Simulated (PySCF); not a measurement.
C$_{2}$H$_{9}$ClOSi$_{2}$: geometry relaxation

- system: C$_{2}$H$_{9}$ClOSi$_{2}$, SMILES C[Si](O)(Cl)C[SiH3]
- method: PBE0-D3(BJ)/def2-SVP geometry optimisation, gas phase (PySCF 2.14.0)

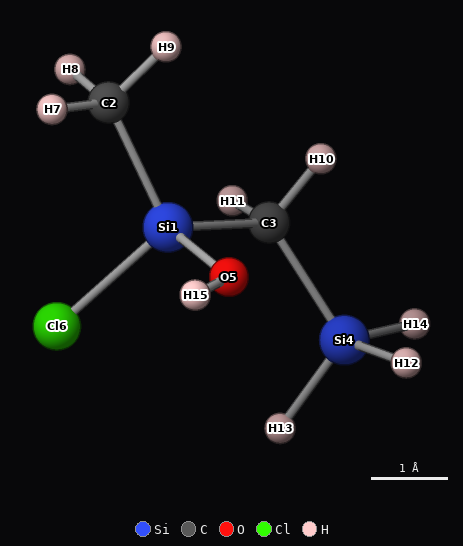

Fig. 1: The input geometry (ball-and-stick view, seen at a tilt; atoms are numbered from 1 in the order of the input).

Summary

- outcome: converged
- total energy: −1195.158873 hartree
- dipole moment: 2.23 D
- point group: C1
- hardware: 1 CPU thread, shared host
- wall time: 2.2 min
- peak memory: 0.81 GiB

Input file
```
{"job": {"xc": "PBE0", "basis": "def2-SVP", "d3": "d3bj", "grid": 2, "kind": "geom", "shake": 0.01}, "charge": 0, "multiplicity": 1}
Si     0.696408    -0.111783    -0.440556
C      2.377030    -0.367900     0.344929
C     -0.790935    -0.303022     0.745970
Si    -2.437312     0.227748     0.070786
O      0.513761     1.421809    -1.033950
Cl     0.505681    -1.387942    -2.007719
H      3.193439    -0.231848    -0.375041
H      2.492410    -1.360356     0.746735
H      2.549764     0.342002     1.178929
H     -0.568606     0.271790     1.666560
H     -0.830813    -1.346710     1.074825
H     -2.476286     1.662620    -0.190807
H     -2.810912    -0.516395    -1.151157
H     -3.487965    -0.082309     1.109842
H      1.063412     1.756926    -1.724675
```

The first line tells a small driver script what to run in PySCF; the rest is the geometry in Å.

Launch command:
```bash
OMP_NUM_THREADS=1 python <driver script> task.json out
```

Output
```
step   0  E = -1195.15394492  max force = 0.027387
step   1  E = -1195.15624946  max force = 0.011703
step   2  E = -1195.15836727  max force = 0.005091
step   3  E = -1195.15867341  max force = 0.001644
step   4  E = -1195.15870581  max force = 0.000851
step   5  E = -1195.15873542  max force = 0.000705
step   6  E = -1195.15875756  max force = 0.001054
step   7  E = -1195.15879794  max force = 0.001734
step   8  E = -1195.15883498  max force = 0.001626
step   9  E = -1195.15886153  max force = 0.000762
step  10  E = -1195.15887330  max force = 0.000411
optimisation converged
```

Trajectory as extended XYZ (Å, eV, eV/Å), 11 frames, from step=0 to step=10
```
15
Properties=species:S:1:pos:R:3:forces:R:3 step=0 energy=-32521.79535
Si    0.6964   -0.1118   -0.4406   -0.4835   0.6911   1.2635
C     2.3770   -0.3679    0.3449   -0.1194   0.7860   0.0171
C    -0.7909   -0.3030    0.7460    1.4083   0.0350  -0.2641
Si   -2.4373    0.2278    0.0708   -0.5864  -0.4125   0.4873
O     0.5138    1.4218   -1.0339   -0.5647  -0.0171   0.6975
Cl    0.5057   -1.3879   -2.0077   -0.0630  -0.7781  -0.6879
H     3.1934   -0.2319   -0.3750    0.0265   0.0876  -0.1968
H     2.4924   -1.3604    0.7467   -0.0314  -0.8496   0.3106
H     2.5498    0.3420    1.1789   -0.1506  -0.0787  -0.2137
H    -0.5686    0.2718    1.6666   -0.0302   0.0828  -0.1650
H    -0.8308   -1.3467    1.0748   -0.1105  -0.3292  -0.0174
H    -2.4763    1.6626   -0.1908    0.0080   0.6203  -0.1462
H    -2.8109   -0.5164   -1.1512    0.0257  -0.1275  -0.2763
H    -3.4880   -0.0823    1.1098    0.0906   0.0624  -0.1393
H     1.0634    1.7569   -1.7247    0.5806   0.2275  -0.6692
15
Properties=species:S:1:pos:R:3:forces:R:3 step=1 energy=-32521.85806
Si    0.4511    0.0273   -0.6057    0.6018  -0.3533  -0.5801
C     2.3073   -0.1316   -0.4836   -0.0211  -0.0592   0.3466
C    -0.4232   -0.4003    0.9686   -0.2787   0.0132   0.2899
Si   -2.2726   -0.0334    0.9193    0.0385   0.1940  -0.5980
O     0.0141    1.5536   -1.0867   -0.1398  -0.0152   0.1215
Cl   -0.0606   -1.3468   -2.1171   -0.1350   0.1781   0.2442
H     2.8484    0.0459   -1.4237   -0.1262   0.0397  -0.0906
H     2.5698   -1.1452   -0.1373   -0.0098   0.0323  -0.0310
H     2.6762    0.5806    0.2693    0.1040   0.0555   0.0406
H     0.0224    0.1661    1.8036    0.1008   0.0584  -0.0363
H    -0.2808   -1.4698    1.1996    0.0775   0.0101  -0.1281
H    -2.4502    1.4357    0.7177   -0.0855  -0.0143   0.0742
H    -2.8140   -0.7463   -0.2798   -0.1222   0.0149   0.0879
H    -3.0307   -0.4530    2.1241    0.0474  -0.1146   0.2150
H     0.4424    1.8911   -1.8803   -0.0515  -0.0398   0.0443
15
Properties=species:S:1:pos:R:3:forces:R:3 step=2 energy=-32521.91569
Si    0.4782    0.0144   -0.6179    0.2618  -0.2424  -0.1863
C     2.3304   -0.1371   -0.4609    0.0039   0.0284   0.1636
C    -0.4259   -0.3906    0.9446   -0.2092   0.0384   0.0706
Si   -2.2807   -0.0186    0.8872    0.0492   0.0183  -0.0916
O     0.0100    1.5374   -1.0753   -0.0246   0.0309   0.0085
Cl   -0.0790   -1.3534   -2.1071   -0.0175   0.1205   0.1320
H     2.8532    0.0458   -1.4110   -0.0269   0.0113  -0.0414
H     2.5967   -1.1506   -0.1213   -0.0060   0.0043  -0.0310
H     2.7075    0.5787    0.2890   -0.0076  -0.0118  -0.0447
H     0.0289    0.1785    1.7745   -0.0005   0.0103  -0.0227
H    -0.2790   -1.4608    1.1658   -0.0032  -0.0114  -0.0120
H    -2.5055    1.4487    0.7307   -0.0114  -0.0155   0.0267
H    -2.8902   -0.7324   -0.2758   -0.0149   0.0127   0.0287
H    -2.9629   -0.4736    2.1378    0.0403  -0.0232   0.0221
H     0.4178    1.8875   -1.8726   -0.0333   0.0292  -0.0225
15
Properties=species:S:1:pos:R:3:forces:R:3 step=3 energy=-32521.92402
Si    0.4962    0.0055   -0.6217   -0.0119  -0.0681   0.0149
C     2.3454   -0.1392   -0.4522    0.0021   0.0050   0.0245
C    -0.4363   -0.3873    0.9346   -0.0133   0.0229  -0.0845
Si   -2.2869   -0.0118    0.8787    0.0367  -0.0158   0.0362
O     0.0163    1.5279   -1.0773    0.0402   0.0170  -0.0157
Cl   -0.0801   -1.3544   -2.0994    0.0127   0.0276   0.0301
H     2.8574    0.0464   -1.4088   -0.0055   0.0003  -0.0025
H     2.6164   -1.1524   -0.1176    0.0058  -0.0032  -0.0131
H     2.7225    0.5808    0.2916   -0.0085   0.0034  -0.0109
H     0.0175    0.1815    1.7648   -0.0091  -0.0001   0.0114
H    -0.2949   -1.4586    1.1553   -0.0134  -0.0035   0.0242
H    -2.5252    1.4549    0.7501   -0.0006   0.0051   0.0056
H    -2.9220   -0.7185   -0.2724   -0.0012   0.0033  -0.0095
H    -2.9320   -0.4872    2.1430   -0.0036  -0.0018  -0.0074
H     0.4051    1.8863   -1.8808   -0.0304   0.0079  -0.0031
15
Properties=species:S:1:pos:R:3:forces:R:3 step=4 energy=-32521.92490
Si    0.4994    0.0018   -0.6212   -0.0320  -0.0078   0.0088
C     2.3482   -0.1395   -0.4507    0.0008  -0.0031   0.0049
C    -0.4382   -0.3877    0.9318    0.0136   0.0065  -0.0437
Si   -2.2863   -0.0089    0.8794    0.0064  -0.0063   0.0235
O     0.0191    1.5244   -1.0791    0.0363   0.0023  -0.0002
Cl   -0.0778   -1.3575   -2.0960    0.0093   0.0005   0.0013
H     2.8563    0.0475   -1.4092   -0.0009   0.0020  -0.0004
H     2.6236   -1.1521   -0.1179    0.0055   0.0000  -0.0045
H     2.7237    0.5832    0.2907   -0.0031   0.0023  -0.0020
H     0.0143    0.1793    1.7642   -0.0043  -0.0024   0.0069
H    -0.3012   -1.4594    1.1544   -0.0078   0.0017   0.0189
H    -2.5236    1.4590    0.7617    0.0004   0.0028   0.0045
H    -2.9258   -0.7070   -0.2749    0.0013   0.0053  -0.0068
H    -2.9296   -0.4919    2.1419   -0.0043  -0.0017  -0.0076
H     0.3975    1.8828   -1.8873   -0.0212  -0.0022  -0.0035
15
Properties=species:S:1:pos:R:3:forces:R:3 step=5 energy=-32521.92571
Si    0.5021   -0.0042   -0.6207   -0.0242   0.0362  -0.0014
C     2.3511   -0.1395   -0.4499   -0.0021  -0.0073  -0.0098
C    -0.4396   -0.3897    0.9296    0.0218  -0.0105   0.0178
Si   -2.2849   -0.0029    0.8824   -0.0188   0.0086  -0.0063
O     0.0223    1.5177   -1.0824    0.0147  -0.0058   0.0186
Cl   -0.0723   -1.3652   -2.0924    0.0014  -0.0208  -0.0212
H     2.8545    0.0506   -1.4104    0.0019   0.0034   0.0016
H     2.6346   -1.1503   -0.1189    0.0019   0.0025   0.0043
H     2.7235    0.5874    0.2888    0.0024  -0.0007   0.0054
H     0.0117    0.1732    1.7657    0.0059   0.0000  -0.0047
H    -0.3100   -1.4620    1.1549    0.0002   0.0036   0.0045
H    -2.5166    1.4676    0.7848    0.0015  -0.0001   0.0049
H    -2.9283   -0.6819   -0.2814    0.0023   0.0061  -0.0028
H    -2.9312   -0.4996    2.1377   -0.0015  -0.0046  -0.0024
H     0.3826    1.8725   -1.9001   -0.0072  -0.0107  -0.0086
15
Properties=species:S:1:pos:R:3:forces:R:3 step=6 energy=-32521.92631
Si    0.5032   -0.0100   -0.6202   -0.0060   0.0400  -0.0063
C     2.3527   -0.1390   -0.4495   -0.0029  -0.0044  -0.0157
C    -0.4394   -0.3926    0.9294    0.0138  -0.0199   0.0542
Si   -2.2824    0.0048    0.8853   -0.0234   0.0156  -0.0226
O     0.0222    1.5103   -1.0852   -0.0045  -0.0020   0.0216
Cl   -0.0670   -1.3748   -2.0895   -0.0033  -0.0238  -0.0255
H     2.8528    0.0544   -1.4112    0.0035   0.0027   0.0028
H     2.6437   -1.1478   -0.1191   -0.0024   0.0019   0.0076
H     2.7217    0.5913    0.2874    0.0043  -0.0023   0.0080
H     0.0131    0.1657    1.7681    0.0119   0.0035  -0.0129
H    -0.3166   -1.4656    1.1556    0.0035   0.0038  -0.0063
H    -2.5056    1.4781    0.8104    0.0018  -0.0016   0.0057
H    -2.9277   -0.6513   -0.2908    0.0026   0.0056  -0.0001
H    -2.9346   -0.5077    2.1309    0.0000  -0.0060   0.0004
H     0.3634    1.8583   -1.9137    0.0010  -0.0130  -0.0110
15
Properties=species:S:1:pos:R:3:forces:R:3 step=7 energy=-32521.92741
Si    0.5043   -0.0226   -0.6192    0.0245   0.0206  -0.0105
C     2.3548   -0.1373   -0.4491   -0.0020   0.0076  -0.0192
C    -0.4371   -0.4002    0.9317   -0.0044  -0.0274   0.0892
Si   -2.2748    0.0240    0.8907   -0.0172   0.0209  -0.0369
O     0.0163    1.4925   -1.0917   -0.0330   0.0096   0.0141
Cl   -0.0563   -1.3978   -2.0831   -0.0079  -0.0161  -0.0194
H     2.8501    0.0625   -1.4121    0.0053  -0.0006   0.0044
H     2.6597   -1.1417   -0.1184   -0.0097  -0.0017   0.0093
H     2.7164    0.5991    0.2855    0.0052  -0.0046   0.0088
H     0.0214    0.1481    1.7738    0.0181   0.0083  -0.0213
H    -0.3284   -1.4750    1.1563    0.0052   0.0021  -0.0197
H    -2.4762    1.5023    0.8703    0.0018  -0.0027   0.0065
H    -2.9213   -0.5767   -0.3141    0.0021   0.0032   0.0031
H    -2.9438   -0.5254    2.1112    0.0006  -0.0067   0.0027
H     0.3147    1.8220   -1.9438    0.0113  -0.0125  -0.0110
15
Properties=species:S:1:pos:R:3:forces:R:3 step=8 energy=-32521.92841
Si    0.5041   -0.0361   -0.6183    0.0408  -0.0090  -0.0102
C     2.3557   -0.1342   -0.4489    0.0005   0.0202  -0.0149
C    -0.4329   -0.4097    0.9365   -0.0152  -0.0224   0.0836
Si   -2.2637    0.0471    0.8959   -0.0028   0.0175  -0.0333
O     0.0032    1.4715   -1.1003   -0.0470   0.0159   0.0004
Cl   -0.0462   -1.4242   -2.0756   -0.0083  -0.0011  -0.0046
H     2.8485    0.0706   -1.4120    0.0052  -0.0045   0.0047
H     2.6719   -1.1342   -0.1158   -0.0135  -0.0046   0.0068
H     2.7092    0.6076    0.2844    0.0035  -0.0061   0.0056
H     0.0357    0.1277    1.7800    0.0170   0.0081  -0.0209
H    -0.3390   -1.4868    1.1555    0.0027   0.0005  -0.0223
H    -2.4387    1.5282    0.9388    0.0011  -0.0021   0.0057
H    -2.9077   -0.4881   -0.3407    0.0004   0.0000   0.0040
H    -2.9556   -0.5431    2.0841   -0.0004  -0.0049   0.0025
H     0.2550    1.7776   -1.9758    0.0160  -0.0075  -0.0071
15
Properties=species:S:1:pos:R:3:forces:R:3 step=9 energy=-32521.92914
Si    0.5028   -0.0465   -0.6178    0.0336  -0.0276  -0.0078
C     2.3548   -0.1301   -0.4490    0.0024   0.0234  -0.0053
C    -0.4278   -0.4184    0.9424   -0.0137  -0.0055   0.0390
Si   -2.2522    0.0671    0.8994    0.0084   0.0076  -0.0144
O    -0.0145    1.4531   -1.1090   -0.0392   0.0099  -0.0098
Cl   -0.0399   -1.4460   -2.0686   -0.0037   0.0106   0.0099
H     2.8490    0.0761   -1.4110    0.0031  -0.0065   0.0024
H     2.6756   -1.1274   -0.1119   -0.0101  -0.0058   0.0020
H     2.7023    0.6147    0.2844    0.0004  -0.0045   0.0007
H     0.0522    0.1103    1.7846    0.0090   0.0032  -0.0099
H    -0.3454   -1.4978    1.1534   -0.0022  -0.0010  -0.0130
H    -2.4041    1.5482    0.9945    0.0002  -0.0005   0.0032
H    -2.8911   -0.4137   -0.3617   -0.0011  -0.0020   0.0028
H    -2.9662   -0.5544    2.0585   -0.0012  -0.0016   0.0006
H     0.2039    1.7386   -2.0005    0.0140   0.0001  -0.0005
15
Properties=species:S:1:pos:R:3:forces:R:3 step=10 energy=-32521.92946
Si    0.5015   -0.0484   -0.6182    0.0121  -0.0211  -0.0035
C     2.3534   -0.1276   -0.4493    0.0024   0.0134   0.0011
C    -0.4256   -0.4209    0.9450   -0.0041   0.0075  -0.0026
Si   -2.2481    0.0722    0.8999    0.0087   0.0012   0.0022
O    -0.0247    1.4477   -1.1128   -0.0206  -0.0016  -0.0099
Cl   -0.0401   -1.4515   -2.0661    0.0015   0.0086   0.0118
H     2.8509    0.0756   -1.4100    0.0008  -0.0049   0.0001
H     2.6707   -1.1251   -0.1089   -0.0031  -0.0032  -0.0011
H     2.7001    0.6170    0.2847   -0.0012  -0.0013  -0.0019
H     0.0597    0.1061    1.7850    0.0014  -0.0018   0.0009
H    -0.3452   -1.5012    1.1515   -0.0049  -0.0010  -0.0020
H    -2.3938    1.5532    1.0050   -0.0004   0.0003   0.0015
H    -2.8856   -0.3985   -0.3655   -0.0004  -0.0013   0.0004
H    -2.9682   -0.5542    2.0528   -0.0009   0.0004  -0.0004
H     0.1944    1.7295   -2.0054    0.0087   0.0050   0.0032
```

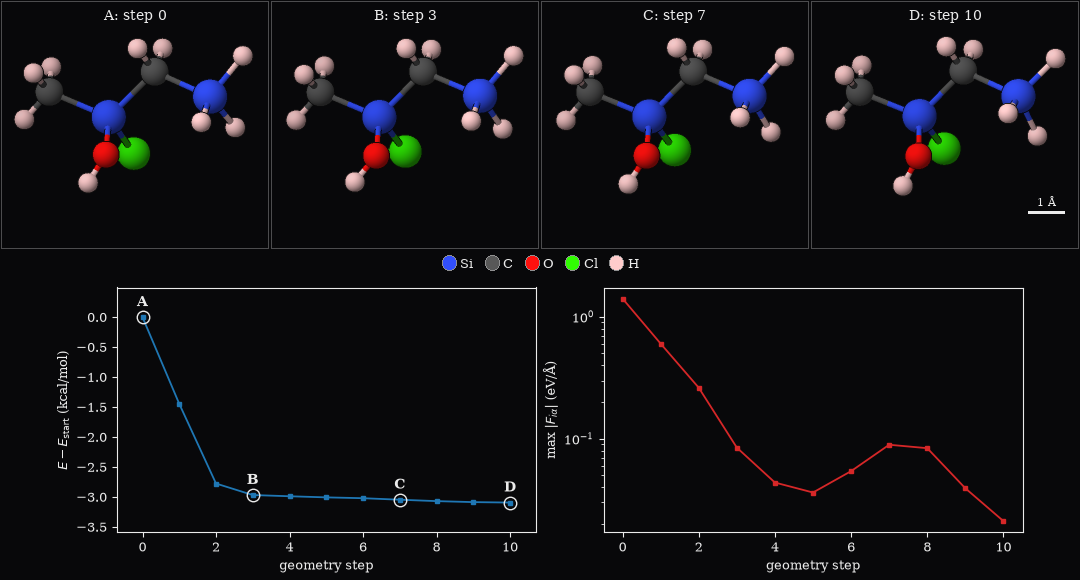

Fig. 2: Frames of the relaxation (ball-and-stick view, seen at a tilt) above the curves, on which the letters mark them (steps are counted from 0).

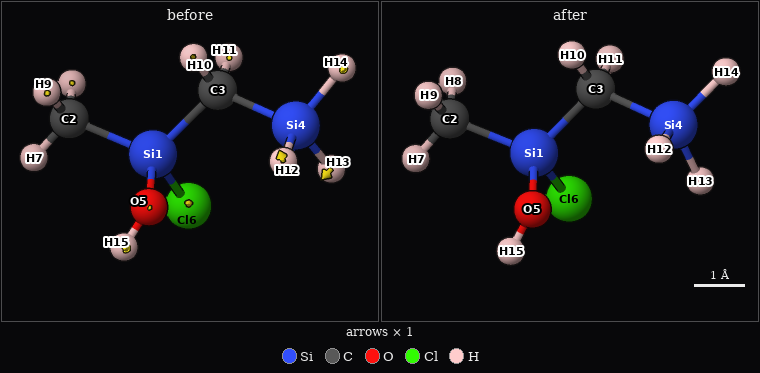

Fig. 3: Before (left) and after (right) the relaxation, at one scale (ball-and-stick view, seen at a tilt). The yellow arrows give the displacements, at true length. The largest move after the best rigid fit is that of H13, 0.37 Å. By element the largest moves are H 0.37 Å, Cl 0.19 Å, O 0.09 Å, Si 0.07 Å, C 0.06 Å. Among the contacts that change: Si1–Cl6 2.030 → 2.088 Å, Si1–C3 1.912 → 1.855 Å, Si4–H12 1.459 → 1.492 Å, C3–Si4 1.857 → 1.889 Å. Among the angles that change: Si1–O5–H15 121.8° → 117.9°, C3–Si1–O5 103.3° → 105.9°, H10–C3–H11 104.6° → 107.0°. The energy falls by 3.09 kcal/mol in 10 geometry steps. Largest force component: 1.4 eV/Å at the start, 0.021 eV/Å at the end. (Atoms are counted from 1 in the order of the input.)

Hardware used: one thread of Arm Neoverse V2. The machine was shared with other jobs.
